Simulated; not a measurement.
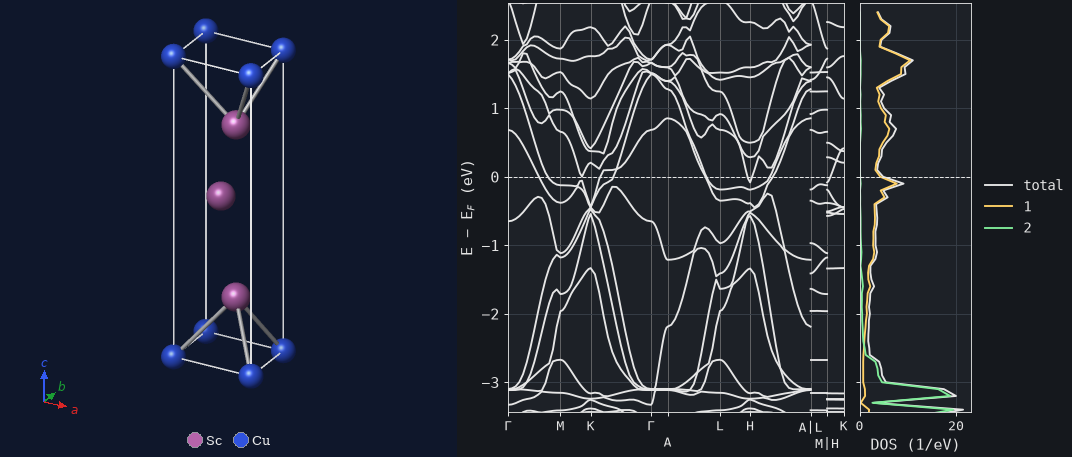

Band structure and density of states, beside the structure. Energies are counted from the Fermi level. The partial curves are projected on Löwdin-orthogonalised atomic shells.

The material is Sc3Cu, space group P-6m2 (No. 187), 4 atoms in the cell.

Computed with an electronic-structure code: DFT PBE, scalar-relativistic, plane waves, PAW, no spin polarisation, 18×18×6 k mesh, 420 eV cutoff, Gaussian smearing of 0.1 eV.

Question: The numbered curves are projections. Which is which? The candidates: Cu, Sc.

Answer: 1 is Sc; 2 is Cu.

Question: Metal, semiconductor or insulator?

Answer: A metal: bands cross the Fermi level along this path.

The structure is an invented one, so it need not be a known or stable phase. The run has no spin polarisation, and a density of states this high at the Fermi level may favour a magnetic state.

Timing: the PBE single point behind this (4 atoms in its input) took 2.4 min on one thread of Intel Xeon at 2.7 GHz, with a peak memory of 0.8 GiB. The host was shared, and the program was a development build.
